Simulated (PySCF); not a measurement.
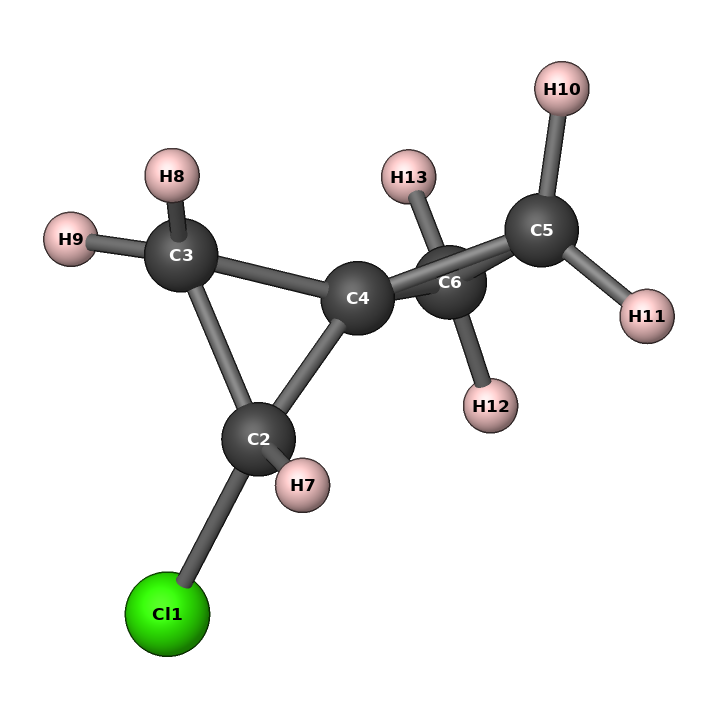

The questions are on isotropic NMR shieldings of the H atoms. The geometry was computed by an optimisation with PBE0-D3(BJ)/def2-SVP. No frequency run is at hand to confirm it as a minimum. Level of theory: GIAO PBE0/pcSseg-2 NMR shielding, non-relativistic, gas phase (PySCF 2.14.0).

Give the isotropic NMR shieldings of the H atoms atom by atom.

```
atom  σ (ppm)
  H7    28.05
  H8    29.91
  H9    30.17
 H10    30.32
 H11    30.24
 H12    30.17
 H13    30.36
```

Time and hardware: the PBE0/pcSseg-2 NMR shielding run behind this (13 atoms in its input) needed 49 s of wall time on one thread of Arm Neoverse V1, with a peak memory of 1.4 GiB. The host was shared with other jobs.
